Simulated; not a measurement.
# Molecular dynamics, with input and output: BH₃ClO (part 1 of 4)

System: BH₃ClO, multiplicity 2.
Method: UKS PBE0-D4/6-31G*.

It belongs to a series of runs on one base structure; here: dynamics from the highest image of the converged band. Figures and captions count atoms from 1; the log counts them from 0 in places.

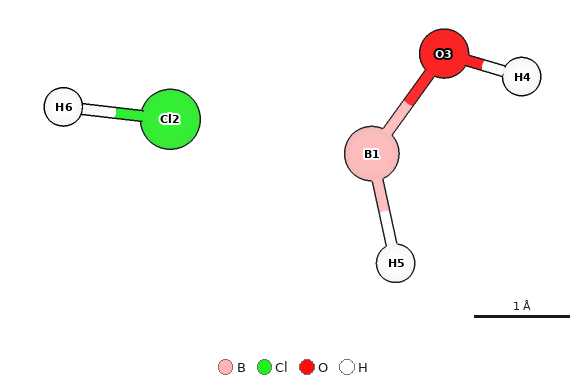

*The starting structure (ball-and-stick view, seen at a tilt; atoms are numbered from 1 in the order of the input).*

Bond lengths as drawn: B–H 1.20 Å, B–O 1.34 Å, Cl–H 1.40 Å and H–O 0.97 Å.

## Results in brief

- outcome: finished
- mean temperature over the second half: 2011 K
- trajectory: 200 steps, 100 fs
- ensemble: nve
- temperature in the input: 100.0 K
- time step: 0.5 fs
- potential energy (last step): −15286.3047 eV
- mean-field energy (last step): −15286.2506 eV
- ⟨S²⟩ (last step): 0.750
- largest force (length of the vector) (last step): 3.165 eV/Å
- hardware: 2 threads of Arm Neoverse V2, 24 GiB of memory available, shared host
- wall time: 3.8 min (CPU time 7.2 min)
- peak memory: 0.13 GiB

## Notes

So short a trajectory is not equilibrated.

## The input
```yaml
crystal:
  periodic: [false, false, false]
  atoms:
    - { symbol: B, position_ang: [0.096172, 0.137501, 0.039516] }
    - { symbol: Cl, position_ang: [-0.005853, 0.365208, 2.185984] }
    - { symbol: O, position_ang: [1.3176, -0.171602, -0.413493] }
    - { symbol: H, position_ang: [1.306675, -0.799925, -1.150464] }
    - { symbol: H, position_ang: [-0.949002, -0.269102, -0.38881] }
    - { symbol: H, position_ang: [-0.05409, -0.213981, 3.457367] }
magnetization:
  spin_polarized: true
  initial_magnetization: 1
basis:
  gaussian: { orbitals: "6-31G*" }
hamiltonian:
  xc: pbe0
  dispersion: d4
md:
  timestep: 0.5
  n_steps: 200
  ensemble: nve
  temperature: 100.0
  initial_velocities: maxwell_boltzmann
  seed: 6871
```

Run as:
```bash
dft run input.yaml --threads 2 --pin off --max-ram 3072MiB --backend cpu --events-out ev --progress --plain --runs-dir out
```

## Log
```
Engine: dft, aarch64-unknown-linux-gnu
Functional definition: PBE0
  parameter a = 0.25
  parameter kappa = 0.804
  parameter beta = 0.06672455060314922
  exchange = (1 - a)*pbe_x(kappa = kappa, mu = beta*pi^2/3) + a*exact_x
  correlation = pbe_c(beta = beta)
593 factors; integrals over basis functions are off by at most 3.1e-4 eV
mean field evaluation 1: about -15282.2767 eV, gradient 2.8e1 eV
mean field evaluation 2: about -15277.7862 eV, gradient 4.5e1 eV
mean field evaluation 4: about -15285.2059 eV, gradient 1.4e0 eV
mean field evaluation 8: about -15285.2331 eV, gradient 6.3e-2 eV
mean field evaluation 16: about -15285.2332 eV, gradient 2.2e-5 eV
mean field -15285.23317296 eV, -561.7219584033 hartree, gradient 2.2e-5 eV, S^2 0.759150; 0 other end points of the search recorded, 0 dependent functions left out
the calculation of the forces begins
reference -15285.23319357 eV, -561.7219591606 hartree; 17, 16 occupied and 38, 39 virtual orbitals, 593 factors
md step     0: t =     0.00 fs  T =   100.0 K  F+E_penalty+E_count = -15285.29675258 eV  E_kin = 0.051704 eV  conserved = -15285.24504858 eV  (28 SCF iters)
these checks for a lower state are left out or cut short: starts, cluster_reference, orbital_swaps, neighbouring_geometries, increment
593 factors; integrals over basis functions are off by at most 3.1e-4 eV
mean field -15285.23215312 eV, -561.7219209248 hartree, gradient 2.3e-5 eV, S^2 0.759165; 0 other end points of the search recorded, 0 dependent functions left out
the calculation of the forces begins
reference -15285.23217370 eV, -561.7219216810 hartree; 17, 16 occupied and 38, 39 virtual orbitals, 593 factors
md step     1: t =     0.50 fs  T =    98.0 K  F+E_penalty+E_count = -15285.29567667 eV  E_kin = 0.050649 eV  conserved = -15285.24502803 eV  (26 SCF iters)
[... from here on the SCF iterations and repeated set-up lines of each step are left out, up to the last step ...]
md step     2: t =     1.00 fs  T =    92.6 K  F+E_penalty+E_count = -15285.29282616 eV  E_kin = 0.047865 eV  conserved = -15285.24496100 eV  (26 SCF iters)
md step     3: t =     1.50 fs  T =    85.8 K  F+E_penalty+E_count = -15285.28925746 eV  E_kin = 0.044378 eV  conserved = -15285.24487935 eV  (26 SCF iters)
md step     4: t =     2.00 fs  T =    80.1 K  F+E_penalty+E_count = -15285.28623729 eV  E_kin = 0.041410 eV  conserved = -15285.24482691 eV  (26 SCF iters)
md step     5: t =     2.50 fs  T =    76.9 K  F+E_penalty+E_count = -15285.28457492 eV  E_kin = 0.039743 eV  conserved = -15285.24483224 eV  (26 SCF iters)
md step     6: t =     3.00 fs  T =    76.0 K  F+E_penalty+E_count = -15285.28419228 eV  E_kin = 0.039304 eV  conserved = -15285.24488875 eV  (26 SCF iters)
md step     7: t =     3.50 fs  T =    75.9 K  F+E_penalty+E_count = -15285.28422329 eV  E_kin = 0.039264 eV  conserved = -15285.24495962 eV  (26 SCF iters)
md step     8: t =     4.00 fs  T =    74.6 K  F+E_penalty+E_count = -15285.28357125 eV  E_kin = 0.038569 eV  conserved = -15285.24500266 eV  (27 SCF iters)
md step     9: t =     4.50 fs  T =    70.7 K  F+E_penalty+E_count = -15285.28155284 eV  E_kin = 0.036557 eV  conserved = -15285.24499572 eV  (27 SCF iters)
md step    10: t =     5.00 fs  T =    64.4 K  F+E_penalty+E_count = -15285.27825191 eV  E_kin = 0.033308 eV  conserved = -15285.24494419 eV  (27 SCF iters)
md step    11: t =     5.50 fs  T =    57.2 K  F+E_penalty+E_count = -15285.27444983 eV  E_kin = 0.029577 eV  conserved = -15285.24487314 eV  (27 SCF iters)
md step    12: t =     6.00 fs  T =    51.1 K  F+E_penalty+E_count = -15285.27124424 eV  E_kin = 0.026431 eV  conserved = -15285.24481276 eV  (26 SCF iters)
md step    13: t =     6.50 fs  T =    47.9 K  F+E_penalty+E_count = -15285.26957607 eV  E_kin = 0.024790 eV  conserved = -15285.24478636 eV  (26 SCF iters)
md step    14: t =     7.00 fs  T =    48.5 K  F+E_penalty+E_count = -15285.26985839 eV  E_kin = 0.025055 eV  conserved = -15285.24480354 eV  (26 SCF iters)
md step    15: t =     7.50 fs  T =    52.2 K  F+E_penalty+E_count = -15285.27182245 eV  E_kin = 0.026965 eV  conserved = -15285.24485783 eV  (27 SCF iters)
md step    16: t =     8.00 fs  T =    57.4 K  F+E_penalty+E_count = -15285.27462131 eV  E_kin = 0.029693 eV  conserved = -15285.24492821 eV  (27 SCF iters)
md step    17: t =     8.50 fs  T =    62.2 K  F+E_penalty+E_count = -15285.27716549 eV  E_kin = 0.032181 eV  conserved = -15285.24498487 eV  (27 SCF iters)
md step    18: t =     9.00 fs  T =    65.0 K  F+E_penalty+E_count = -15285.27859121 eV  E_kin = 0.033591 eV  conserved = -15285.24500043 eV  (28 SCF iters)
md step    19: t =     9.50 fs  T =    65.2 K  F+E_penalty+E_count = -15285.27867947 eV  E_kin = 0.033715 eV  conserved = -15285.24496467 eV  (28 SCF iters)
md step    20: t =    10.00 fs  T =    64.0 K  F+E_penalty+E_count = -15285.27800014 eV  E_kin = 0.033105 eV  conserved = -15285.24489497 eV  (30 SCF iters)
md step    21: t =    10.50 fs  T =    63.4 K  F+E_penalty+E_count = -15285.27763311 eV  E_kin = 0.032802 eV  conserved = -15285.24483153 eV  (27 SCF iters)
md step    22: t =    11.00 fs  T =    65.2 K  F+E_penalty+E_count = -15285.27855019 eV  E_kin = 0.033735 eV  conserved = -15285.24481471 eV  (27 SCF iters)
md step    23: t =    11.50 fs  T =    69.9 K  F+E_penalty+E_count = -15285.28100504 eV  E_kin = 0.036147 eV  conserved = -15285.24485783 eV  (27 SCF iters)
md step    24: t =    12.00 fs  T =    76.2 K  F+E_penalty+E_count = -15285.28433435 eV  E_kin = 0.039397 eV  conserved = -15285.24493726 eV  (28 SCF iters)
md step    25: t =    12.50 fs  T =    81.8 K  F+E_penalty+E_count = -15285.28731308 eV  E_kin = 0.042304 eV  conserved = -15285.24500906 eV  (28 SCF iters)
md step    26: t =    13.00 fs  T =    84.7 K  F+E_penalty+E_count = -15285.28882138 eV  E_kin = 0.043784 eV  conserved = -15285.24503715 eV  (28 SCF iters)
md step    27: t =    13.50 fs  T =    83.9 K  F+E_penalty+E_count = -15285.28840293 eV  E_kin = 0.043391 eV  conserved = -15285.24501164 eV  (28 SCF iters)
md step    28: t =    14.00 fs  T =    80.2 K  F+E_penalty+E_count = -15285.28643093 eV  E_kin = 0.041482 eV  conserved = -15285.24494846 eV  (28 SCF iters)
md step    29: t =    14.50 fs  T =    75.4 K  F+E_penalty+E_count = -15285.28387412 eV  E_kin = 0.038997 eV  conserved = -15285.24487679 eV  (28 SCF iters)
md step    30: t =    15.00 fs  T =    71.6 K  F+E_penalty+E_count = -15285.28184705 eV  E_kin = 0.037022 eV  conserved = -15285.24482473 eV  (28 SCF iters)
md step    31: t =    15.50 fs  T =    70.3 K  F+E_penalty+E_count = -15285.28116513 eV  E_kin = 0.036355 eV  conserved = -15285.24480992 eV  (28 SCF iters)
md step    32: t =    16.00 fs  T =    72.0 K  F+E_penalty+E_count = -15285.28206158 eV  E_kin = 0.037226 eV  conserved = -15285.24483513 eV  (27 SCF iters)
md step    33: t =    16.50 fs  T =    75.9 K  F+E_penalty+E_count = -15285.28414306 eV  E_kin = 0.039255 eV  conserved = -15285.24488787 eV  (27 SCF iters)
md step    34: t =    17.00 fs  T =    80.6 K  F+E_penalty+E_count = -15285.28659202 eV  E_kin = 0.041649 eV  conserved = -15285.24494302 eV  (27 SCF iters)
md step    35: t =    17.50 fs  T =    84.3 K  F+E_penalty+E_count = -15285.28856285 eV  E_kin = 0.043592 eV  conserved = -15285.24497128 eV  (27 SCF iters)
md step    36: t =    18.00 fs  T =    86.4 K  F+E_penalty+E_count = -15285.28963869 eV  E_kin = 0.044687 eV  conserved = -15285.24495171 eV  (27 SCF iters)
md step    37: t =    18.50 fs  T =    87.5 K  F+E_penalty+E_count = -15285.29014716 eV  E_kin = 0.045262 eV  conserved = -15285.24488545 eV  (27 SCF iters)
md step    38: t =    19.00 fs  T =    89.6 K  F+E_penalty+E_count = -15285.29112830 eV  E_kin = 0.046328 eV  conserved = -15285.24480071 eV  (27 SCF iters)
md step    39: t =    19.50 fs  T =    95.1 K  F+E_penalty+E_count = -15285.29388989 eV  E_kin = 0.049149 eV  conserved = -15285.24474138 eV  (27 SCF iters)
md step    40: t =    20.00 fs  T =   105.6 K  F+E_penalty+E_count = -15285.29934270 eV  E_kin = 0.054604 eV  conserved = -15285.24473908 eV  (27 SCF iters)
md step    41: t =    20.50 fs  T =   121.3 K  F+E_penalty+E_count = -15285.30752019 eV  E_kin = 0.062728 eV  conserved = -15285.24479241 eV  (27 SCF iters)
md step    42: t =    21.00 fs  T =   140.7 K  F+E_penalty+E_count = -15285.31760401 eV  E_kin = 0.072737 eV  conserved = -15285.24486669 eV  (30 SCF iters)
md step    43: t =    21.50 fs  T =   161.6 K  F+E_penalty+E_count = -15285.32844646 eV  E_kin = 0.083529 eV  conserved = -15285.24491785 eV  (28 SCF iters)
md step    44: t =    22.00 fs  T =   182.4 K  F+E_penalty+E_count = -15285.33924456 eV  E_kin = 0.094326 eV  conserved = -15285.24491848 eV  (28 SCF iters)
md step    45: t =    22.50 fs  T =   203.3 K  F+E_penalty+E_count = -15285.34997277 eV  E_kin = 0.105104 eV  conserved = -15285.24486859 eV  (28 SCF iters)
md step    46: t =    23.00 fs  T =   225.5 K  F+E_penalty+E_count = -15285.36139587 eV  E_kin = 0.116606 eV  conserved = -15285.24479026 eV  (27 SCF iters)
md step    47: t =    23.50 fs  T =   251.5 K  F+E_penalty+E_count = -15285.37473842 eV  E_kin = 0.130025 eV  conserved = -15285.24471323 eV  (27 SCF iters)
md step    48: t =    24.00 fs  T =   283.5 K  F+E_penalty+E_count = -15285.39122088 eV  E_kin = 0.146558 eV  conserved = -15285.24466244 eV  (27 SCF iters)
md step    49: t =    24.50 fs  T =   323.0 K  F+E_penalty+E_count = -15285.41166266 eV  E_kin = 0.167012 eV  conserved = -15285.24465070 eV  (28 SCF iters)
md step    50: t =    25.00 fs  T =   370.6 K  F+E_penalty+E_count = -15285.43628028 eV  E_kin = 0.191605 eV  conserved = -15285.24467519 eV  (30 SCF iters)
md step    51: t =    25.50 fs  T =   425.5 K  F+E_penalty+E_count = -15285.46473669 eV  E_kin = 0.220016 eV  conserved = -15285.24472036 eV  (29 SCF iters, 3 dispersion substeps)
md step    52: t =    26.00 fs  T =   486.7 K  F+E_penalty+E_count = -15285.49642405 eV  E_kin = 0.251666 eV  conserved = -15285.24475817 eV  (29 SCF iters, 3 dispersion substeps)
md step    53: t =    26.50 fs  T =   553.4 K  F+E_penalty+E_count = -15285.53089243 eV  E_kin = 0.286129 eV  conserved = -15285.24476316 eV  (29 SCF iters, 3 dispersion substeps)
md step    54: t =    27.00 fs  T =   625.7 K  F+E_penalty+E_count = -15285.56822377 eV  E_kin = 0.323497 eV  conserved = -15285.24472641 eV  (29 SCF iters, 3 dispersion substeps)
md step    55: t =    27.50 fs  T =   704.8 K  F+E_penalty+E_count = -15285.60909596 eV  E_kin = 0.364428 eV  conserved = -15285.24466753 eV  (29 SCF iters, 3 dispersion substeps)
md step    56: t =    28.00 fs  T =   792.6 K  F+E_penalty+E_count = -15285.65442950 eV  E_kin = 0.409802 eV  conserved = -15285.24462792 eV  (29 SCF iters, 3 dispersion substeps)
md step    57: t =    28.50 fs  T =   890.1 K  F+E_penalty+E_count = -15285.70486467 eV  E_kin = 0.460217 eV  conserved = -15285.24464785 eV  (29 SCF iters, 3 dispersion substeps)
md step    58: t =    29.00 fs  T =   997.1 K  F+E_penalty+E_count = -15285.76028730 eV  E_kin = 0.515544 eV  conserved = -15285.24474300 eV  (29 SCF iters, 3 dispersion substeps)
md step    59: t =    29.50 fs  T =  1111.4 K  F+E_penalty+E_count = -15285.81953772 eV  E_kin = 0.574647 eV  conserved = -15285.24489053 eV  (29 SCF iters, 3 dispersion substeps)
md step    60: t =    30.00 fs  T =  1229.3 K  F+E_penalty+E_count = -15285.88064953 eV  E_kin = 0.635608 eV  conserved = -15285.24504112 eV  (29 SCF iters, 3 dispersion substeps)
md step    61: t =    30.50 fs  T =  1346.9 K  F+E_penalty+E_count = -15285.94156086 eV  E_kin = 0.696411 eV  conserved = -15285.24514989 eV  (29 SCF iters, 3 dispersion substeps)
md step    62: t =    31.00 fs  T =  1461.4 K  F+E_penalty+E_count = -15286.00080319 eV  E_kin = 0.755603 eV  conserved = -15285.24519976 eV  (29 SCF iters, 3 dispersion substeps)
md step    63: t =    31.50 fs  T =  1571.6 K  F+E_penalty+E_count = -15286.05778344 eV  E_kin = 0.812582 eV  conserved = -15285.24520169 eV  (28 SCF iters, 3 dispersion substeps)
md step    64: t =    32.00 fs  T =  1677.7 K  F+E_penalty+E_count = -15286.11261496 eV  E_kin = 0.867430 eV  conserved = -15285.24518460 eV  (28 SCF iters, 3 dispersion substeps)
md step    65: t =    32.50 fs  T =  1780.3 K  F+E_penalty+E_count = -15286.16567253 eV  E_kin = 0.920494 eV  conserved = -15285.24517824 eV  (28 SCF iters, 3 dispersion substeps)
md step    66: t =    33.00 fs  T =  1879.8 K  F+E_penalty+E_count = -15286.21712128 eV  E_kin = 0.971919 eV  conserved = -15285.24520237 eV  (28 SCF iters, 3 dispersion substeps)
md step    67: t =    33.50 fs  T =  1975.4 K  F+E_penalty+E_count = -15286.26660088 eV  E_kin = 1.021340 eV  conserved = -15285.24526135 eV  (28 SCF iters, 3 dispersion substeps)
md step    68: t =    34.00 fs  T =  2065.2 K  F+E_penalty+E_count = -15286.31315883 eV  E_kin = 1.067816 eV  conserved = -15285.24534258 eV  (28 SCF iters, 3 dispersion substeps)
md step    69: t =    34.50 fs  T =  2146.9 K  F+E_penalty+E_count = -15286.35545778 eV  E_kin = 1.110038 eV  conserved = -15285.24541937 eV  (31 SCF iters, 3 dispersion substeps)
md step    70: t =    35.00 fs  T =  2217.9 K  F+E_penalty+E_count = -15286.39219832 eV  E_kin = 1.146736 eV  conserved = -15285.24546184 eV  (31 SCF iters, 3 dispersion substeps)
md step    71: t =    35.50 fs  T =  2276.7 K  F+E_penalty+E_count = -15286.42259413 eV  E_kin = 1.177144 eV  conserved = -15285.24545032 eV  (31 SCF iters, 3 dispersion substeps)
md step    72: t =    36.00 fs  T =  2323.4 K  F+E_penalty+E_count = -15286.44668602 eV  E_kin = 1.201298 eV  conserved = -15285.24538814 eV  (31 SCF iters, 3 dispersion substeps)
md step    73: t =    36.50 fs  T =  2359.6 K  F+E_penalty+E_count = -15286.46529799 eV  E_kin = 1.219983 eV  conserved = -15285.24531526 eV  (30 SCF iters, 3 dispersion substeps)
md step    74: t =    37.00 fs  T =  2387.2 K  F+E_penalty+E_count = -15286.47952213 eV  E_kin = 1.234258 eV  conserved = -15285.24526413 eV  (31 SCF iters, 3 dispersion substeps)
md step    75: t =    37.50 fs  T =  2407.6 K  F+E_penalty+E_count = -15286.49007700 eV  E_kin = 1.244805 eV  conserved = -15285.24527202 eV  (30 SCF iters, 3 dispersion substeps)
md step    76: t =    38.00 fs  T =  2420.5 K  F+E_penalty+E_count = -15286.49684581 eV  E_kin = 1.251516 eV  conserved = -15285.24532991 eV  (31 SCF iters, 3 dispersion substeps)
md step    77: t =    38.50 fs  T =  2424.6 K  F+E_penalty+E_count = -15286.49902254 eV  E_kin = 1.253618 eV  conserved = -15285.24540449 eV  (30 SCF iters, 3 dispersion substeps)
md step    78: t =    39.00 fs  T =  2418.1 K  F+E_penalty+E_count = -15286.49567988 eV  E_kin = 1.250243 eV  conserved = -15285.24543729 eV  (31 SCF iters, 3 dispersion substeps)
md step    79: t =    39.50 fs  T =  2400.3 K  F+E_penalty+E_count = -15286.48646923 eV  E_kin = 1.241057 eV  conserved = -15285.24541258 eV  (30 SCF iters, 3 dispersion substeps)
md step    80: t =    40.00 fs  T =  2372.3 K  F+E_penalty+E_count = -15286.47192885 eV  E_kin = 1.226592 eV  conserved = -15285.24533694 eV  (30 SCF iters, 3 dispersion substeps)
md step    81: t =    40.50 fs  T =  2336.7 K  F+E_penalty+E_count = -15286.45337491 eV  E_kin = 1.208142 eV  conserved = -15285.24523265 eV  (29 SCF iters, 3 dispersion substeps)
md step    82: t =    41.00 fs  T =  2296.4 K  F+E_penalty+E_count = -15286.43248590 eV  E_kin = 1.187343 eV  conserved = -15285.24514242 eV  (27 SCF iters, 3 dispersion substeps)
md step    83: t =    41.50 fs  T =  2254.5 K  F+E_penalty+E_count = -15286.41074615 eV  E_kin = 1.165659 eV  conserved = -15285.24508705 eV  (30 SCF iters, 3 dispersion substeps)
md step    84: t =    42.00 fs  T =  2212.6 K  F+E_penalty+E_count = -15286.38905735 eV  E_kin = 1.143981 eV  conserved = -15285.24507658 eV  (31 SCF iters, 3 dispersion substeps)
md step    85: t =    42.50 fs  T =  2171.0 K  F+E_penalty+E_count = -15286.36757754 eV  E_kin = 1.122475 eV  conserved = -15285.24510225 eV  (31 SCF iters, 3 dispersion substeps)
md step    86: t =    43.00 fs  T =  2128.9 K  F+E_penalty+E_count = -15286.34586182 eV  E_kin = 1.100722 eV  conserved = -15285.24513986 eV  (30 SCF iters, 3 dispersion substeps)
md step    87: t =    43.50 fs  T =  2085.1 K  F+E_penalty+E_count = -15286.32325639 eV  E_kin = 1.078101 eV  conserved = -15285.24515582 eV  (29 SCF iters, 3 dispersion substeps)
md step    88: t =    44.00 fs  T =  2039.1 K  F+E_penalty+E_count = -15286.29942835 eV  E_kin = 1.054306 eV  conserved = -15285.24512235 eV  (30 SCF iters, 3 dispersion substeps)
md step    89: t =    44.50 fs  T =  1991.7 K  F+E_penalty+E_count = -15286.27480933 eV  E_kin = 1.029779 eV  conserved = -15285.24503010 eV  (30 SCF iters, 3 dispersion substeps)
md step    90: t =    45.00 fs  T =  1945.3 K  F+E_penalty+E_count = -15286.25072208 eV  E_kin = 1.005817 eV  conserved = -15285.24490540 eV  (30 SCF iters, 3 dispersion substeps)
md step    91: t =    45.50 fs  T =  1903.6 K  F+E_penalty+E_count = -15286.22901984 eV  E_kin = 0.984226 eV  conserved = -15285.24479338 eV  (30 SCF iters, 3 dispersion substeps)
md step    92: t =    46.00 fs  T =  1869.6 K  F+E_penalty+E_count = -15286.21139137 eV  E_kin = 0.966654 eV  conserved = -15285.24473689 eV  (30 SCF iters, 3 dispersion substeps)
md step    93: t =    46.50 fs  T =  1845.0 K  F+E_penalty+E_count = -15286.19870596 eV  E_kin = 0.953957 eV  conserved = -15285.24474881 eV  (30 SCF iters, 3 dispersion substeps)
md step    94: t =    47.00 fs  T =  1829.7 K  F+E_penalty+E_count = -15286.19081045 eV  E_kin = 0.946006 eV  conserved = -15285.24480453 eV  (30 SCF iters, 3 dispersion substeps)
md step    95: t =    47.50 fs  T =  1821.9 K  F+E_penalty+E_count = -15286.18688257 eV  E_kin = 0.942021 eV  conserved = -15285.24486202 eV  (30 SCF iters, 3 dispersion substeps)
md step    96: t =    48.00 fs  T =  1820.3 K  F+E_penalty+E_count = -15286.18606183 eV  E_kin = 0.941173 eV  conserved = -15285.24488918 eV  (30 SCF iters, 3 dispersion substeps)
md step    97: t =    48.50 fs  T =  1824.0 K  F+E_penalty+E_count = -15286.18794593 eV  E_kin = 0.943067 eV  conserved = -15285.24487877 eV  (31 SCF iters, 3 dispersion substeps)
md step    98: t =    49.00 fs  T =  1833.3 K  F+E_penalty+E_count = -15286.19271194 eV  E_kin = 0.947866 eV  conserved = -15285.24484589 eV  (31 SCF iters, 3 dispersion substeps)
md step    99: t =    49.50 fs  T =  1849.1 K  F+E_penalty+E_count = -15286.20088437 eV  E_kin = 0.956068 eV  conserved = -15285.24481627 eV  (31 SCF iters, 3 dispersion substeps)
md step   100: t =    50.00 fs  T =  1872.4 K  F+E_penalty+E_count = -15286.21292923 eV  E_kin = 0.968115 eV  conserved = -15285.24481429 eV  (28 SCF iters, 3 dispersion substeps)
md step   101: t =    50.50 fs  T =  1903.2 K  F+E_penalty+E_count = -15286.22886550 eV  E_kin = 0.984013 eV  conserved = -15285.24485225 eV  (30 SCF iters, 3 dispersion substeps)
```
